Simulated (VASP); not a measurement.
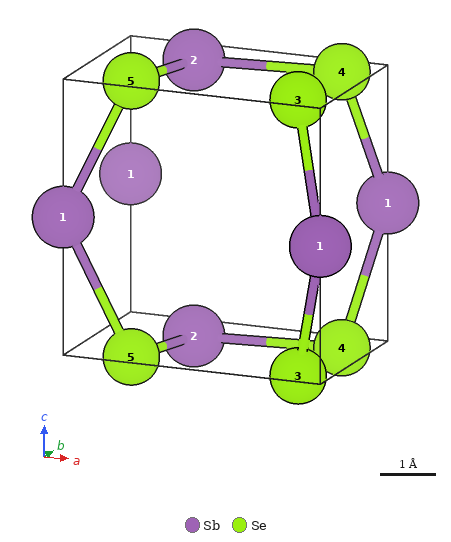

Figure 1. The starting structure (ball-and-stick view of the cell of the calculation, seen slightly off an axis; atoms are numbered from 1 in the order of the input). Near neighbours in the crystal (not all of them lie inside the picture): Sb has 6 Se at 2.86 to 3.20 Å; Se has 4 Sb at 2.86 to 3.20 Å and 2 Se at 2.21 Å.

**Run report: Sb₂Se₃, geometry relaxation (part 1 of 4)**

System: Sb₂Se₃ (P-6m2, 5 atoms in the cell).
Method: Kohn-Sham DFT of a periodic cell, PBE, VASP PAW PBE potentials, recommended, no spin polarisation (VASP 6.6.1).

The structure was built on a prototype by a generator; it need not be a known phase.

**INCAR**
```
ALGO = Fast
EDIFF = 1E-4
EDIFFG = -0.08
ENCUT = 520
GGA = PE
IBRION = 2
ISIF = 3
ISMEAR = 0
KPAR = 2
LASPH = True
LCHARG = False
LREAL = False
LWAVE = False
NELM = 60
NSW = 24
PREC = Normal
SIGMA = 0.15
```

**KPOINTS**
```
k-points
0
Gamma
  3 3 3
```

**POSCAR**
```
Sb2Se3
1.0
    6.3032023100      0.0000000000      0.0000000000
   -3.1516011600      5.4587333300      0.0000000000
    0.0000000000      0.0000000000      5.1204659300
Sb Se
2 3
Direct
    0.0000000000      0.0000000000      0.5000000000
    0.3333333300      0.6666666700      0.0000000000
    0.8829070600      0.1170929400      0.0000000000
    0.8829070600      0.7658141200      0.0000000000
    0.2341858800      0.1170929400      0.0000000000
```

Launch command:
```bash
cat potpaw_PBE.64/Sb/POTCAR potpaw_PBE.64/Se/POTCAR > POTCAR
mpirun -np 2 vasp_std > vasp.out
```

**OSZICAR**
```
N       E                     dE             d eps       ncg     rms          rms(c)
DAV:   1     0.170362873031E+03    0.17036E+03   -0.10005E+04   216   0.123E+03
DAV:   2     0.125698849082E+01   -0.16911E+03   -0.16658E+03   298   0.200E+02
DAV:   3    -0.132617973696E+02   -0.14519E+02   -0.14135E+02   262   0.677E+01
DAV:   4    -0.136414632169E+02   -0.37967E+00   -0.37698E+00   264   0.112E+01
DAV:   5    -0.136499463359E+02   -0.84831E-02   -0.84753E-02   324   0.158E+00    0.119E+01
RMM:   6    -0.135425493688E+02    0.10740E+00   -0.28323E-01   221   0.157E+00    0.726E+00
RMM:   7    -0.135457434216E+02   -0.31941E-02   -0.15559E-01   222   0.136E+00    0.104E+00
RMM:   8    -0.135440393741E+02    0.17040E-02   -0.16333E-02   219   0.615E-01    0.113E-01
RMM:   9    -0.135446032452E+02   -0.56387E-03   -0.54841E-03   231   0.265E-01    0.850E-02
RMM:  10    -0.135449382974E+02   -0.33505E-03   -0.16619E-03   188   0.156E-01    0.501E-02
RMM:  11    -0.135449727009E+02   -0.34403E-04   -0.55345E-04   155   0.753E-02
   1 F= -.13544973E+02 E0= -.13526077E+02  d E =-.135450E+02
       N       E                     dE             d eps       ncg     rms          rms(c)
DAV:   1    -0.192632667060E+02   -0.57183E+01   -0.44511E+02   218   0.105E+02    0.196E+01
RMM:   2    -0.158639981169E+02    0.33993E+01   -0.45418E+01   220   0.353E+01    0.128E+01
RMM:   3    -0.151394912072E+02    0.72451E+00   -0.83508E+00   232   0.159E+01    0.120E+01
RMM:   4    -0.148097065583E+02    0.32978E+00   -0.21711E+00   238   0.746E+00    0.859E+00
RMM:   5    -0.146096976986E+02    0.20001E+00   -0.13329E+00   233   0.504E+00    0.244E+00
RMM:   6    -0.146150638017E+02   -0.53661E-02   -0.42815E-01   229   0.291E+00    0.532E-01
RMM:   7    -0.146317041570E+02   -0.16640E-01   -0.14506E-01   254   0.124E+00    0.374E-01
RMM:   8    -0.146357942864E+02   -0.40901E-02   -0.27297E-02   236   0.700E-01    0.303E-01
RMM:   9    -0.146362480966E+02   -0.45381E-03   -0.11984E-02   263   0.344E-01    0.391E-02
RMM:  10    -0.146366737285E+02   -0.42563E-03   -0.44054E-03   245   0.179E-01    0.328E-02
RMM:  11    -0.146368990997E+02   -0.22537E-03   -0.20707E-03   154   0.946E-02    0.186E-02
RMM:  12    -0.146370091231E+02   -0.11002E-03   -0.10459E-03   140   0.537E-02    0.367E-03
RMM:  13    -0.146371099692E+02   -0.10085E-03   -0.97981E-04   121   0.362E-02    0.251E-03
RMM:  14    -0.146371678766E+02   -0.57907E-04   -0.54986E-04    89   0.282E-02
   2 F= -.14637168E+02 E0= -.14616650E+02  d E =-.109220E+01
       N       E                     dE             d eps       ncg     rms          rms(c)
DAV:   1    -0.174692967116E+02   -0.28322E+01   -0.19561E+02   216   0.725E+01    0.133E+01
RMM:   2    -0.161581840675E+02    0.13111E+01   -0.12255E+01   216   0.187E+01    0.307E+00
RMM:   3    -0.159736716205E+02    0.18451E+00   -0.21059E+00   221   0.843E+00    0.196E+00
RMM:   4    -0.159191358634E+02    0.54536E-01   -0.56820E-01   226   0.391E+00    0.124E+00
RMM:   5    -0.159224602768E+02   -0.33244E-02   -0.19398E-01   232   0.191E+00    0.911E-01
RMM:   6    -0.159261573932E+02   -0.36971E-02   -0.40986E-02   238   0.878E-01    0.238E-01
RMM:   7    -0.159271152570E+02   -0.95786E-03   -0.98733E-03   239   0.454E-01    0.586E-02
RMM:   8    -0.159273541734E+02   -0.23892E-03   -0.25482E-03   242   0.216E-01    0.215E-02
RMM:   9    -0.159274376636E+02   -0.83490E-04   -0.88966E-04   151   0.109E-01
   3 F= -.15927438E+02 E0= -.15908600E+02  d E =-.238246E+01
       N       E                     dE             d eps       ncg     rms          rms(c)
DAV:   1    -0.159499664999E+02   -0.22612E-01   -0.40857E-01   246   0.330E+00    0.457E-01
RMM:   2    -0.159457582420E+02    0.42083E-02   -0.27589E-02   218   0.843E-01    0.171E-01
RMM:   3    -0.159452299469E+02    0.52830E-03   -0.45354E-03   227   0.366E-01    0.988E-02
RMM:   4    -0.159449832750E+02    0.24667E-03   -0.14206E-03   216   0.190E-01    0.273E-02
RMM:   5    -0.159450027337E+02   -0.19459E-04   -0.28781E-04   138   0.860E-02
   4 F= -.15945003E+02 E0= -.15926848E+02  d E =-.240003E+01
       N       E                     dE             d eps       ncg     rms          rms(c)
DAV:   1    -0.159805945982E+02   -0.35611E-01   -0.19914E+00   218   0.738E+00    0.101E+00
RMM:   2    -0.159614843048E+02    0.19110E-01   -0.11767E-01   216   0.189E+00    0.422E-01
RMM:   3    -0.159583745808E+02    0.31097E-02   -0.20861E-02   222   0.835E-01    0.218E-01
RMM:   4    -0.159574178720E+02    0.95671E-03   -0.67872E-03   217   0.437E-01    0.571E-02
RMM:   5    -0.159575661606E+02   -0.14829E-03   -0.14952E-03   221   0.185E-01    0.435E-02
RMM:   6    -0.159575734974E+02   -0.73368E-05   -0.18743E-04   132   0.788E-02
   5 F= -.15957573E+02 E0= -.15940644E+02  d E =-.241260E+01
       N       E                     dE             d eps       ncg     rms          rms(c)
DAV:   1    -0.167588648588E+02   -0.80130E+00   -0.19008E+01   220   0.226E+01    0.351E+00
RMM:   2    -0.164180598083E+02    0.34081E+00   -0.80840E-01   216   0.493E+00    0.149E+00
RMM:   3    -0.163160039132E+02    0.10206E+00   -0.40483E-01   216   0.324E+00    0.544E-01
RMM:   4    -0.163108704722E+02    0.51334E-02   -0.62602E-02   217   0.143E+00    0.375E-01
RMM:   5    -0.163118004522E+02   -0.92998E-03   -0.16023E-02   225   0.649E-01    0.370E-01
RMM:   6    -0.163127655808E+02   -0.96513E-03   -0.39967E-03   216   0.350E-01    0.146E-01
RMM:   7    -0.163121291314E+02    0.63645E-03   -0.19715E-03   219   0.220E-01    0.477E-02
RMM:   8    -0.163121909873E+02   -0.61856E-04   -0.11720E-03   202   0.142E-01    0.508E-02
RMM:   9    -0.163121704556E+02    0.20532E-04   -0.21386E-04   131   0.731E-02
   6 F= -.16312170E+02 E0= -.16294971E+02  d E =-.354597E+00
       N       E                     dE             d eps       ncg     rms          rms(c)
DAV:   1    -0.184548568016E+02   -0.21427E+01   -0.82555E+01   220   0.489E+01    0.851E+00
RMM:   2    -0.170214918171E+02    0.14334E+01   -0.36202E+00   216   0.105E+01    0.329E+00
RMM:   3    -0.166110789385E+02    0.41041E+00   -0.19325E+00   216   0.721E+00    0.151E+00
RMM:   4    -0.165960459288E+02    0.15033E-01   -0.21303E-01   217   0.291E+00    0.957E-01
RMM:   5    -0.165915658041E+02    0.44801E-02   -0.67218E-02   221   0.144E+00    0.842E-01
RMM:   6    -0.165914074970E+02    0.15831E-03   -0.28131E-02   222   0.842E-01    0.159E-01
RMM:   7    -0.165907523928E+02    0.65510E-03   -0.72632E-03   221   0.468E-01    0.648E-02
RMM:   8    -0.165909095532E+02   -0.15716E-03   -0.21454E-03   230   0.224E-01    0.118E-01
RMM:   9    -0.165909195207E+02   -0.99675E-05   -0.28261E-04   140   0.903E-02
   7 F= -.16590920E+02 E0= -.16569762E+02  d E =-.633346E+00
       N       E                     dE             d eps       ncg     rms          rms(c)
DAV:   1    -0.167249672877E+02   -0.13406E+00   -0.47094E+00   224   0.114E+01    0.957E-01
RMM:   2    -0.167278299621E+02   -0.28627E-02   -0.23615E-01   218   0.274E+00    0.381E-01
RMM:   3    -0.167240872067E+02    0.37428E-02   -0.41250E-02   223   0.114E+00    0.174E-01
RMM:   4    -0.167233867127E+02    0.70049E-03   -0.11751E-02   225   0.562E-01    0.103E-01
RMM:   5    -0.167235817159E+02   -0.19500E-03   -0.22235E-03   226   0.242E-01    0.785E-02
RMM:   6    -0.167236098168E+02   -0.28101E-04   -0.33638E-04   149   0.104E-01
   8 F= -.16723610E+02 E0= -.16699003E+02  d E =-.132690E+00
       N       E                     dE             d eps       ncg     rms          rms(c)
DAV:   1    -0.170265455848E+02   -0.30296E+00   -0.42793E+01   216   0.345E+01    0.315E+00
RMM:   2    -0.169864368815E+02    0.40109E-01   -0.20393E+00   217   0.831E+00    0.121E+00
RMM:   3    -0.169546882670E+02    0.31749E-01   -0.31569E-01   221   0.338E+00    0.596E-01
RMM:   4    -0.169448705047E+02    0.98178E-02   -0.94293E-02   220   0.168E+00    0.326E-01
RMM:   5    -0.169465879294E+02   -0.17174E-02   -0.21012E-02   233   0.753E-01    0.285E-01
RMM:   6    -0.169469414373E+02   -0.35351E-03   -0.43516E-03   232   0.340E-01    0.130E-01
RMM:   7    -0.169469626180E+02   -0.21181E-04   -0.87294E-04   188   0.168E-01
   9 F= -.16946963E+02 E0= -.16918534E+02  d E =-.356043E+00
       N       E                     dE             d eps       ncg     rms          rms(c)
DAV:   1    -0.169555631532E+02   -0.86217E-02   -0.45325E+00   220   0.114E+01    0.984E-01
RMM:   2    -0.169548621609E+02    0.70099E-03   -0.22000E-01   220   0.277E+00    0.432E-01
RMM:   3    -0.169516862254E+02    0.31759E-02   -0.32897E-02   224   0.110E+00    0.216E-01
RMM:   4    -0.169505633542E+02    0.11229E-02   -0.10945E-02   225   0.552E-01    0.885E-02
RMM:   5    -0.169507334483E+02   -0.17009E-03   -0.19375E-03   225   0.228E-01    0.645E-02
RMM:   6    -0.169507651697E+02   -0.31721E-04   -0.37366E-04   142   0.101E-01
  10 F= -.16950765E+02 E0= -.16924092E+02  d E =-.359846E+00
       N       E                     dE             d eps       ncg     rms          rms(c)
DAV:   1    -0.172438809870E+02   -0.29315E+00   -0.44901E+00   218   0.116E+01    0.155E+00
RMM:   2    -0.171908406061E+02    0.53040E-01   -0.25665E-01   216   0.300E+00    0.811E-01
RMM:   3    -0.171742184608E+02    0.16622E-01   -0.64752E-02   218   0.147E+00    0.334E-01
RMM:   4    -0.171722280598E+02    0.19904E-02   -0.18036E-02   221   0.702E-01    0.125E-01
RMM:   5    -0.171724933243E+02   -0.26526E-03   -0.36095E-03   233   0.271E-01    0.817E-02
RMM:   6    -0.171725314673E+02   -0.38143E-04   -0.51799E-04   158   0.123E-01
  11 F= -.17172531E+02 E0= -.17149344E+02  d E =-.221766E+00
       N       E                     dE             d eps       ncg     rms          rms(c)
DAV:   1    -0.174517301836E+02   -0.27924E+00   -0.11023E+01   216   0.179E+01    0.235E+00
RMM:   2    -0.173246160607E+02    0.12711E+00   -0.63855E-01   216   0.465E+00    0.117E+00
RMM:   3    -0.172863221436E+02    0.38294E-01   -0.13663E-01   219   0.215E+00    0.564E-01
RMM:   4    -0.172778672011E+02    0.84549E-02   -0.51051E-02   221   0.116E+00    0.197E-01
RMM:   5    -0.172785187295E+02   -0.65153E-03   -0.97577E-03   234   0.441E-01    0.145E-01
RMM:   6    -0.172785822054E+02   -0.63476E-04   -0.13428E-03   219   0.199E-01    0.623E-02
RMM:   7    -0.172786150991E+02   -0.32894E-04   -0.36750E-04   141   0.102E-01
  12 F= -.17278615E+02 E0= -.17257541E+02  d E =-.327850E+00
       N       E                     dE             d eps       ncg     rms          rms(c)
DAV:   1    -0.172812037943E+02   -0.26216E-02   -0.84730E-02   240   0.158E+00    0.222E-01
RMM:   2    -0.172801564823E+02    0.10473E-02   -0.43309E-03   216   0.382E-01    0.105E-01
RMM:   3    -0.172798591956E+02    0.29729E-03   -0.10262E-03   213   0.186E-01    0.382E-02
RMM:   4    -0.172798127259E+02    0.46470E-04   -0.28991E-04   132   0.938E-02
  13 F= -.17279813E+02 E0= -.17258674E+02  d E =-.329048E+00
       N       E                     dE             d eps       ncg     rms          rms(c)
DAV:   1    -0.173259735354E+02   -0.46114E-01   -0.72942E-01   216   0.436E+00    0.516E-01
RMM:   2    -0.173120507875E+02    0.13923E-01   -0.33287E-02   216   0.947E-01    0.258E-01
RMM:   3    -0.173102285728E+02    0.18222E-02   -0.75960E-03   224   0.406E-01    0.135E-01
RMM:   4    -0.173095399868E+02    0.68859E-03   -0.22949E-03   220   0.259E-01    0.275E-02
RMM:   5    -0.173095829563E+02   -0.42969E-04   -0.49715E-04   149   0.111E-01
  14 F= -.17309583E+02 E0= -.17290143E+02  d E =-.297702E-01
       N       E                     dE             d eps       ncg     rms          rms(c)
DAV:   1    -0.175192599844E+02   -0.20972E+00   -0.65604E+00   216   0.131E+01    0.151E+00
RMM:   2    -0.174075155882E+02    0.11174E+00   -0.28024E-01   216   0.277E+00    0.737E-01
RMM:   3    -0.173920256646E+02    0.15490E-01   -0.73587E-02   223   0.123E+00    0.378E-01
RMM:   4    -0.173873178756E+02    0.47078E-02   -0.16961E-02   222   0.714E-01    0.876E-02
RMM:   5    -0.173876112487E+02   -0.29337E-03   -0.41770E-03   233   0.311E-01    0.685E-02
RMM:   6    -0.173877185088E+02   -0.10726E-03   -0.65546E-04   168   0.132E-01    0.157E-02
RMM:   7    -0.173877481071E+02   -0.29598E-04   -0.24283E-04   135   0.644E-02
  15 F= -.17387748E+02 E0= -.17374323E+02  d E =-.107935E+00
       N       E                     dE             d eps       ncg     rms          rms(c)
DAV:   1    -0.179961597200E+02   -0.60844E+00   -0.26499E+01   216   0.264E+01    0.300E+00
RMM:   2    -0.176061943890E+02    0.38997E+00   -0.10473E+00   216   0.540E+00    0.145E+00
RMM:   3    -0.175196477290E+02    0.86547E-01   -0.35903E-01   218   0.269E+00    0.632E-01
RMM:   4    -0.175064425362E+02    0.13205E-01   -0.67495E-02   221   0.140E+00    0.206E-01
RMM:   5    -0.175069060461E+02   -0.46351E-03   -0.12407E-02   225   0.602E-01    0.106E-01
RMM:   6    -0.175072702001E+02   -0.36415E-03   -0.20914E-03   224   0.248E-01    0.323E-02
RMM:   7    -0.175073661545E+02   -0.95954E-04   -0.57839E-04   160   0.123E-01
  16 F= -.17507366E+02 E0= -.17498286E+02  d E =-.227553E+00
       N       E                     dE             d eps       ncg     rms          rms(c)
DAV:   1    -0.192474767604E+02   -0.17402E+01   -0.11226E+02   216   0.551E+01    0.640E+00
RMM:   2    -0.178308275957E+02    0.14166E+01   -0.40786E+00   216   0.108E+01    0.294E+00
RMM:   3    -0.174204815189E+02    0.41035E+00   -0.14330E+00   217   0.584E+00    0.110E+00
RMM:   4    -0.173923400591E+02    0.28141E-01   -0.20289E-01   218   0.260E+00    0.528E-01
RMM:   5    -0.173934473762E+02   -0.11073E-02   -0.58453E-02   227   0.124E+00    0.308E-01
RMM:   6    -0.173945133427E+02   -0.10660E-02   -0.13346E-02   226   0.599E-01    0.179E-01
RMM:   7    -0.173945400811E+02   -0.26738E-04   -0.37185E-03   225   0.323E-01    0.268E-02
RMM:   8    -0.173945953237E+02   -0.55243E-04   -0.97364E-04   201   0.163E-01
  17 F= -.17394595E+02 E0= -.17360425E+02  d E =-.114783E+00
       N       E                     dE             d eps       ncg     rms          rms(c)
DAV:   1    -0.190235412616E+02   -0.16290E+01   -0.69282E+01   220   0.418E+01    0.522E+00
RMM:   2    -0.177566665311E+02    0.12669E+01   -0.28739E+00   216   0.900E+00    0.208E+00
RMM:   3    -0.175533431276E+02    0.20332E+00   -0.92442E-01   220   0.443E+00    0.869E-01
RMM:   4    -0.175287896824E+02    0.24553E-01   -0.14637E-01   223   0.207E+00    0.331E-01
RMM:   5    -0.175307869743E+02   -0.19973E-02   -0.30750E-02   226   0.887E-01    0.187E-01
RMM:   6    -0.175318189486E+02   -0.10320E-02   -0.52009E-03   229   0.380E-01    0.541E-02
RMM:   7    -0.175320806521E+02   -0.26170E-03   -0.15803E-03   217   0.198E-01    0.268E-02
RMM:   8    -0.175321145245E+02   -0.33872E-04   -0.29999E-04   150   0.904E-02
  18 F= -.17532115E+02 E0= -.17521062E+02  d E =-.252302E+00
       N       E                     dE             d eps       ncg     rms          rms(c)
DAV:   1    -0.176794834624E+02   -0.14740E+00   -0.46074E+00   216   0.112E+01    0.142E+00
RMM:   2    -0.176035094874E+02    0.75974E-01   -0.20701E-01   216   0.244E+00    0.638E-01
RMM:   3    -0.175864834995E+02    0.17026E-01   -0.72516E-02   217   0.138E+00    0.220E-01
RMM:   4    -0.175843662137E+02    0.21173E-02   -0.14060E-02   220   0.632E-01    0.113E-01
RMM:   5    -0.175845313591E+02   -0.16515E-03   -0.28665E-03   229   0.257E-01    0.893E-02
RMM:   6    -0.175845807958E+02   -0.49437E-04   -0.36251E-04   160   0.113E-01
  19 F= -.17584581E+02 E0= -.17573429E+02  d E =-.524663E-01
       N       E                     dE             d eps       ncg     rms          rms(c)
DAV:   1    -0.178639857522E+02   -0.27945E+00   -0.12722E+01   216   0.188E+01    0.246E+00
RMM:   2    -0.176549977511E+02    0.20899E+00   -0.57277E-01   216   0.406E+00    0.108E+00
RMM:   3    -0.176064456307E+02    0.48552E-01   -0.21105E-01   218   0.237E+00    0.361E-01
RMM:   4    -0.176005788516E+02    0.58668E-02   -0.33830E-02   220   0.105E+00    0.190E-01
RMM:   5    -0.176010025869E+02   -0.42374E-03   -0.76028E-03   227   0.430E-01    0.160E-01
RMM:   6    -0.176011555237E+02   -0.15294E-03   -0.11113E-03   208   0.187E-01    0.294E-02
RMM:   7    -0.176011628536E+02   -0.73300E-05   -0.30694E-04   145   0.101E-01
  20 F= -.17601163E+02 E0= -.17590468E+02  d E =-.690483E-01
       N       E                     dE             d eps       ncg     rms          rms(c)
DAV:   1    -0.176380495942E+02   -0.36894E-01   -0.13653E+00   224   0.603E+00    0.773E-01
RMM:   2    -0.176132556671E+02    0.24794E-01   -0.62540E-02   216   0.135E+00    0.365E-01
RMM:   3    -0.176076306091E+02    0.56251E-02   -0.22957E-02   217   0.775E-01    0.121E-01
RMM:   4    -0.176069391759E+02    0.69143E-03   -0.39741E-03   220   0.353E-01    0.526E-02
RMM:   5    -0.176069946680E+02   -0.55492E-04   -0.88378E-04   200   0.142E-01
  21 F= -.17606995E+02 E0= -.17596259E+02  d E =-.748801E-01
       N       E                     dE             d eps       ncg     rms          rms(c)
DAV:   1    -0.176177912748E+02   -0.10852E-01   -0.22083E+00   216   0.790E+00    0.601E-01
RMM:   2    -0.176272293114E+02   -0.94380E-02   -0.11736E-01   216   0.194E+00    0.171E-01
RMM:   3    -0.176280299487E+02   -0.80064E-03   -0.15155E-02   228   0.739E-01    0.950E-02
RMM:   4    -0.176279050899E+02    0.12486E-03   -0.27438E-03   226   0.304E-01    0.342E-02
RMM:   5    -0.176279292380E+02   -0.24148E-04   -0.53940E-04   165   0.131E-01
  22 F= -.17627929E+02 E0= -.17618436E+02  d E =-.209346E-01
       N       E                     dE             d eps       ncg     rms          rms(c)
DAV:   1    -0.176282648653E+02   -0.35978E-03   -0.18008E-01   242   0.225E+00    0.170E-01
RMM:   2    -0.176290439132E+02   -0.77905E-03   -0.96739E-03   212   0.565E-01    0.475E-02
RMM:   3    -0.176291181794E+02   -0.74266E-04   -0.13444E-03   195   0.220E-01    0.271E-02
RMM:   4    -0.176291099579E+02    0.82216E-05   -0.23211E-04   134   0.909E-02
  23 F= -.17629110E+02 E0= -.17620061E+02  d E =-.221153E-01
```

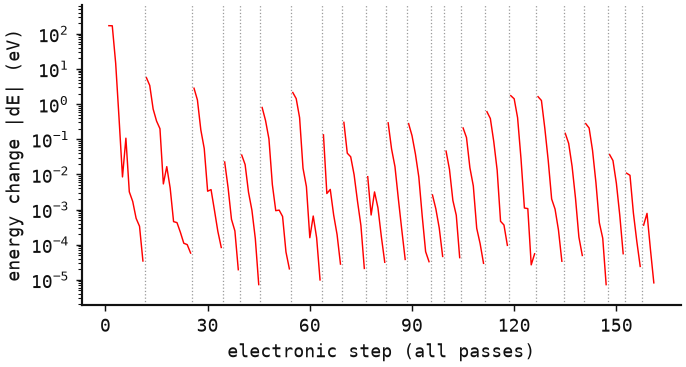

Figure 2. Convergence of the self-consistent field: energy change |dE| against the electronic step. Each stretch between dotted lines is the SCF of one geometry step of a relaxation. The 23 ionic steps take 4 to 14 electronic steps each. The density is held fixed in the first few steps, and dE rises again when its update begins.

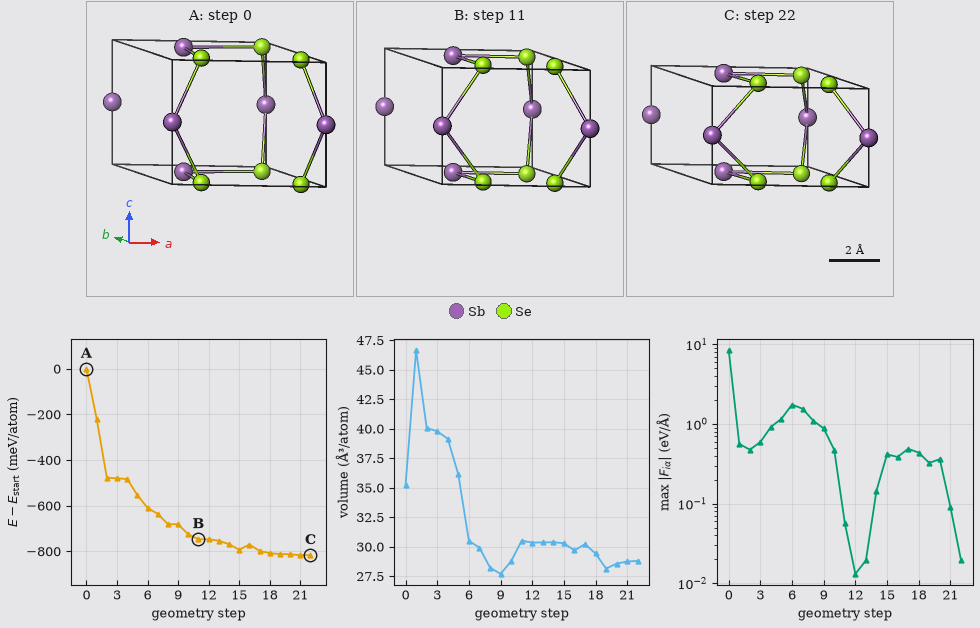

Figure 3. Frames of the relaxation (ball-and-stick view of the cell of the calculation, seen slightly off an axis) above the curves, on which the letters mark them (steps are counted from 0).

The PBE cell relaxation behind this (5 atoms in its input) took 3.5 min (wall time) on 2 MPI ranks of Intel Xeon Platinum 8488C (Sapphire Rapids). The host was shared with other jobs.
